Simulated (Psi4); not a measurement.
## Single-point calculation of BSiH$_{5}$ (charge +1)

- system: BSiH$_{5}$, charge +1, multiplicity 2
- method: PBE0/def2-SVPD, UKS (Psi4 1.11)

The geometry was optimised with PBE0/def2-SVPD.

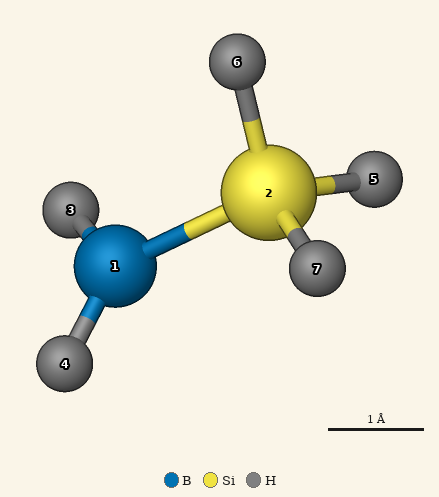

Fig. 1: The structure as given in the input (ball-and-stick view, seen at a tilt; atoms are numbered from 1 in the order of the input). Bond lengths as drawn: B–H 1.21 Å, B–Si 2.02 Å and H–Si 1.49 to 1.50 Å.

## Key numbers

- outcome: converged
- total energy: −316.616376 hartree
- basis functions: 84
- ⟨S²⟩: 0.753
- hardware: 1 thread of Intel Xeon @ 2.50GHz (Skylake/Cascade Lake), 176 GiB of memory available, shared host
- wall time: 14 s
- peak memory: 0.57 GiB

## Input file (bh5si.py)
```python
import psi4

psi4.set_memory(1600000000)
psi4.set_num_threads(1)
psi4.core.set_output_file('output.dat', False)

molecule = psi4.geometry("""
1 2
B
Si 1 2.016615
H 1 1.207291 2 118.90165
H 1 1.205804 3 117.53866 2 -179.99728
H 2 1.499351 1 108.90783 4 121.76446
H 2 1.499356 5 107.1317 1 -117.63866
H 2 1.494252 5 108.24323 6 -116.5201
units angstrom
symmetry c1
""")

psi4.set_options(dict(basis='def2-SVPD', reference='uks'))

e = psi4.energy('pbe0', molecule=molecule)
print(f'total energy {e:.8f} hartree = {e * 27.211386:.5f} eV')
```

Launched with:
```bash
python bh5si.py
```

## Output
```
=> Loading Basis Set <=

    Name: DEF2-SVPD
    Role: ORBITAL
    Keyword: BASIS

         ---------------------------------------------------------
                                   SCF
                              UKS Reference
                        1 Threads,   1525 MiB Core
         ---------------------------------------------------------

  ==> Geometry <==

    Molecular point group: c1
    Full point group: C1

    Geometry (in Angstrom), charge = 1, multiplicity = 2:

       Center              X                  Y                   Z               Mass
    ------------   -----------------  -----------------  -----------------  -----------------
         B            0.000003047495    -0.004392152418    -1.428147341158    11.009305360000
         SI           0.000003047495    -0.004392152418     0.588467658842    27.976926534650
         H            0.000003047495     1.052531488897    -2.011640250378     1.007825032230
         H            0.000053804880    -1.009201127850    -2.094722323234     1.007825032230
         H            1.205957024509     0.742380052802     1.074327412305     1.007825032230
         H           -1.206622382285     0.741411490135     1.074163462508     1.007825032230
         H            0.000490617547    -1.357217935337     1.223015689214     1.007825032230

  Running in c1 symmetry.

  Rotational constants: A =      2.09607  B =      0.35557  C =      0.33996 [cm^-1]
  Rotational constants: A =  62838.58415  B =  10659.72057  C =  10191.85370 [MHz]
  Nuclear repulsion =   47.345923891469894

  Charge       = 1
  Multiplicity = 2
  Electrons    = 23
  Nalpha       = 12
  Nbeta        = 11

  ==> Algorithm <==

  SCF Algorithm Type is DF.
  DIIS enabled.
  MOM disabled.
  Fractional occupation disabled.
  Guess Type is SAD.
  Energy threshold   = 1.00e-06
  Density threshold  = 1.00e-06
  Integral threshold = 1.00e-12

  ==> Primary Basis <==

  Basis Set: DEF2-SVPD
    Blend: DEF2-SVPD
    Number of shells: 38
    Number of basis functions: 84
    Number of Cartesian functions: 88
    Spherical Harmonics?: true
    Max angular momentum: 2

  ==> DFT Potential <==

   => LibXC <=

    Version 7.1.2

   => Composite Functional: PBE0 <=

    PBE0 Hyb-GGA Exchange-Correlation Functional

    Deriv               =              1
    GGA                 =           TRUE
    Meta                =          FALSE

    Exchange Hybrid     =           TRUE
    MP2 Hybrid          =          FALSE

   => Exchange Functionals <=

    0.7500   Perdew, Burke & Ernzerhof

   => Exact (HF) Exchange <=

    0.2500               HF

   => Correlation Functionals <=

    1.0000   Perdew, Burke & Ernzerhof

   => LibXC Density Thresholds  <==

    XC_HYB_GGA_XC_PBEH:  1.00E-15

   => Molecular Quadrature <=

    Radial Scheme          =       TREUTLER
    Pruning Scheme         =           NONE
    Nuclear Scheme         =       TREUTLER

    Blocking Scheme        =         OCTREE
    BS radius alpha        =              1
    Pruning alpha          =              1
    Radial Points          =             75
    Spherical Points       =            302
    Total Points           =         153155
    Total Blocks           =           1219
    Max Points             =            256
    Max Functions          =             84
    Weights Tolerance      =       1.00E-15

   => Loading Basis Set <=

    Name: (DEF2-SVPD AUX)
    Role: JKFIT
    Keyword: DF_BASIS_SCF

  ==> Integral Setup <==

  DFHelper Memory: AOs need 0.018 GiB; user supplied 0.777 GiB.
  SCF_SUBTYPE=INCORE selected. In-core MEM_DF algorithm will be used.
  Using in-core AOs.

  ==> MemDFJK: Density-Fitted J/K Matrices <==

    J tasked:                   Yes
    K tasked:                   Yes
    wK tasked:                   No
    Memory [MiB]:               795
    Algorithm:                 Core
    Schwarz Cutoff:           1E-12
    Mask sparsity (%):       0.0283
    Fitting Condition:        1E-10

   => Auxiliary Basis Set <=

  Basis Set: (DEF2-SVPD AUX)
    Blend: DEF2-UNIVERSAL-JKFIT
    Number of shells: 93
    Number of basis functions: 293
    Number of Cartesian functions: 344
    Spherical Harmonics?: true
    Max angular momentum: 4

  Cached 100.0% of DFT collocation blocks in 0.341 [GiB].

  Minimum eigenvalue in the overlap matrix is 2.7813726420E-04.
  Reciprocal condition number of the overlap matrix is 3.7625581671E-05.
    Using symmetric orthogonalization.

  ==> Pre-Iterations <==

  SCF Guess: Superposition of Atomic Densities via on-the-fly atomic UHF (no occupation information).

   -------------------------
    Irrep   Nso     Nmo
   -------------------------
     A         84      84
   -------------------------
    Total      84      84
   -------------------------

  ==> Iterations <==

                           Total Energy        Delta E     RMS |[F,P]|

   @DF-UKS iter SAD:  -316.41855954489182   -3.16419e+02   0.00000e+00
   @DF-UKS iter   1:  -316.60466436930329   -1.86105e-01   1.29665e-03 DIIS/ADIIS
   @DF-UKS iter   2:  -316.61341818635475   -8.75382e-03   5.59638e-04 DIIS/ADIIS
   @DF-UKS iter   3:  -316.61540509504187   -1.98691e-03   1.82129e-04 DIIS/ADIIS
   @DF-UKS iter   4:  -316.61589812677141   -4.93032e-04   1.05099e-04 DIIS/ADIIS
   @DF-UKS iter   5:  -316.61612962340649   -2.31497e-04   4.85735e-05 DIIS
   @DF-UKS iter   6:  -316.61625665967335   -1.27036e-04   3.46997e-05 DIIS
   @DF-UKS iter   7:  -316.61635671565966   -1.00056e-04   1.73111e-05 DIIS
   @DF-UKS iter   8:  -316.61637531474094   -1.85991e-05   3.13580e-06 DIIS
   @DF-UKS iter   9:  -316.61637558648420   -2.71743e-07   1.33069e-06 DIIS
   @DF-UKS iter  10:  -316.61637563733609   -5.08519e-08   5.19610e-07 DIIS
  Energy and wave function converged.

  ==> Post-Iterations <==

   Electrons on quadrature grid:
      Nalpha   =   12.0000062624 ; deviation = 6.262e-06
      Nbeta    =   11.0000062652 ; deviation = 6.265e-06
      Ntotal   =   23.0000125276 ; deviation = 1.253e-05

   @Spin Contamination Metric:   3.258252964E-03
   @S^2 Expected:                7.500000000E-01
   @S^2 Observed:                7.532582530E-01
   @S   Expected:                5.000000000E-01
   @S   Observed:                5.000000000E-01

    Orbital Energies [Eh]
    ---------------------

    Alpha Occupied:

       1A    -66.511773     2A     -7.129307     3A     -5.602981
       4A     -3.946297     5A     -3.937401     6A     -3.936888
       7A     -0.858635     8A     -0.753129     9A     -0.644101
      10A     -0.616398    11A     -0.600693    12A     -0.583613

    Alpha Virtual:

      13A     -0.352178    14A     -0.187154    15A     -0.172993
      16A     -0.155392    17A     -0.150423    18A     -0.113051
      19A     -0.100307    20A     -0.067332    21A     -0.056428
      22A     -0.050211    23A     -0.040599    24A     -0.026645
      25A     -0.019070    26A     -0.018301    27A     -0.004407
      28A      0.003546    29A      0.063575    30A      0.078256
      31A      0.084519    32A      0.096683    33A      0.110210
      34A      0.111479    35A      0.131810    36A      0.141171
      37A      0.150932    38A      0.163277    39A      0.172056
      40A      0.181677    41A      0.191437    42A      0.193705
      43A      0.215588    44A      0.217341    45A      0.244817
      46A      0.272958    47A      0.284823    48A      0.290514
      49A      0.369156    50A      0.401126    51A      0.417127
      52A      0.430481    53A      0.451639    54A      0.452547
      55A      0.475695    56A      0.490490    57A      0.578895
      58A      0.596035    59A      0.635045    60A      0.691041
      61A      0.777333    62A      0.790255    63A      0.842948
      64A      0.887008    65A      0.892007    66A      0.910280
      67A      1.135145    68A      1.198796    69A      1.247549
      70A      1.375619    71A      1.462908    72A      1.474964
      73A      1.565900    74A      1.596729    75A      1.617336
      76A      1.661902    77A      1.689817    78A      1.739155
      79A      1.812810    80A      1.937471    81A      2.016187
      82A      2.029744    83A      2.311435    84A      2.321289

    Beta Occupied:

       1A    -66.510204     2A     -7.122550     3A     -5.601158
       4A     -3.939471     5A     -3.936659     6A     -3.936096
       7A     -0.817749     8A     -0.729047     9A     -0.632421
      10A     -0.590314    11A     -0.574704

    Beta Virtual:

      12A     -0.480580    13A     -0.338038    14A     -0.174684
      15A     -0.158572    16A     -0.151394    17A     -0.140538
      18A     -0.103021    19A     -0.092288    20A     -0.060214
      21A     -0.050913    22A     -0.042859    23A     -0.033126
      24A     -0.024023    25A     -0.016370    26A     -0.006498
      27A     -0.000485    28A      0.008493    29A      0.069543
      30A      0.082479    31A      0.087799    32A      0.104015
      33A      0.111799    34A      0.117420    35A      0.136487
      36A      0.145055    37A      0.156670    38A      0.166528
      39A      0.180830    40A      0.188540    41A      0.195815
      42A      0.199470    43A      0.219050    44A      0.222353
      45A      0.248717    46A      0.275509    47A      0.292686
      48A      0.296990    49A      0.376372    50A      0.411059
      51A      0.427346    52A      0.443109    53A      0.454650
      54A      0.456660    55A      0.493080    56A      0.508908
      57A      0.584169    58A      0.598779    59A      0.651106
      60A      0.704379    61A      0.785963    62A      0.799001
      63A      0.849158    64A      0.894867    65A      0.895478
      66A      0.944113    67A      1.142760    68A      1.233603
      69A      1.265330    70A      1.382612    71A      1.471582
      72A      1.482943    73A      1.573983    74A      1.607997
      75A      1.630981    76A      1.670512    77A      1.699574
      78A      1.748050    79A      1.821495    80A      1.956212
      81A      2.024135    82A      2.037090    83A      2.325522
      84A      2.334237

    Final Occupation by Irrep:
              A
    DOCC [    11 ]
    SOCC [     1 ]
    NA   [    12 ]
    NB   [    11 ]

  @DF-UKS Final Energy:  -316.61637563733609

   => Energetics <=

    Nuclear Repulsion Energy =             47.3459238914698943
    One-Electron Energy =                -524.3092201008864777
    Two-Electron Energy =                 180.2118797447106999
    DFT Exchange-Correlation Energy =     -19.8649591726301828
    Empirical Dispersion Energy =           0.0000000000000000
    VV10 Nonlocal Energy =                  0.0000000000000000
    Total Energy =                       -316.6163756373360343

  UHF NO Occupations:
  HONO-2 :   10  A 1.9994702
  HONO-1 :   11  A 1.9991098
  HONO-0 :   12  A 1.0000000
  LUNO+0 :   13  A 0.0008902
  LUNO+1 :   14  A 0.0005298
  LUNO+2 :   15  A 0.0000876
  LUNO+3 :   16  A 0.0000778

Computation Completed

Properties will be evaluated at   0.000000,   0.000000,   0.000000 [a0]

Properties computed using the SCF density matrix

 Multipole Moments:

 ------------------------------------------------------------------------------------
     Multipole            Electronic (a.u.)      Nuclear  (a.u.)        Total (a.u.)
 ------------------------------------------------------------------------------------

 L = 1.  Multiply by 2.5417464519 to convert [e a0] to [Debye]
 Dipole X            :          0.0000551           -0.0001134           -0.0000582
 Dipole Y            :         -0.1281025            0.1633726            0.0352702
 Dipole Z            :         -1.3797754            0.6858846           -0.6938908
 Magnitude           :                                                    0.6947866

 ------------------------------------------------------------------------------------

	total time  =         12 seconds =       0.20 minutes
```
